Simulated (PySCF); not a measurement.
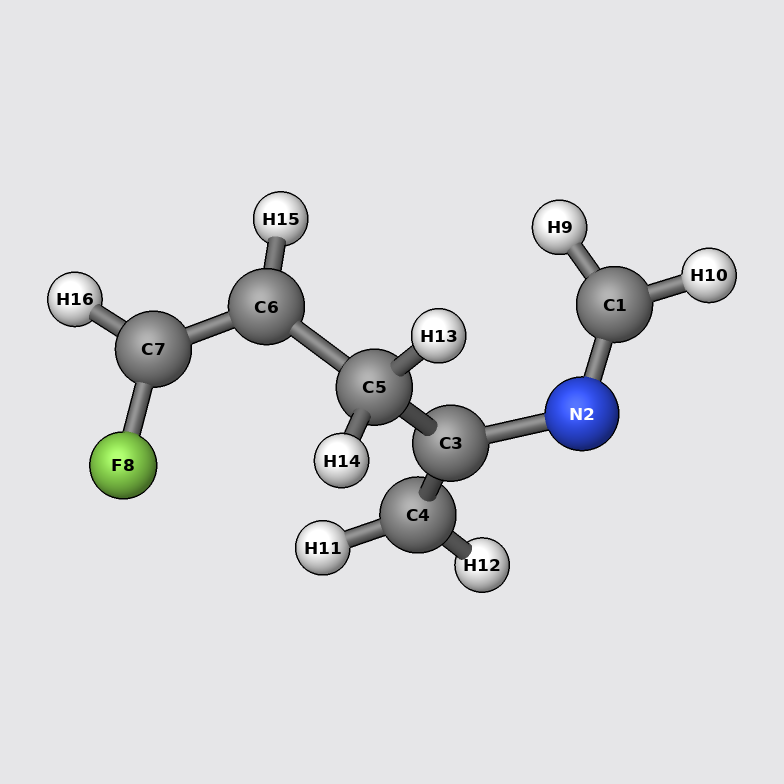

Geometry: a frame of a GFN2-xTB molecular-dynamics simulation, not a minimum. Properties computed with GIAO PBE0/pcSseg-1 NMR shielding, non-relativistic, gas phase (PySCF 2.14.0). Principal shieldings σ11 ≤ σ22 ≤ σ33, span Ω = σ33 − σ11, skew κ = 3(σiso − σ22)/Ω.

Give the shielding tensors of the F atoms.

```json
{"atom": "F8", "σ11": "197.7", "σ22": "272.8", "σ33": "413.8", "σiso": "294.8", "Ω": "216.1", "κ": "0.30"}
```

Shieldings and span in ppm.

The PBE0/pcSseg-1 NMR shielding run behind this (16 atoms in its input) took 58 s of wall time on one thread (processor not recorded).
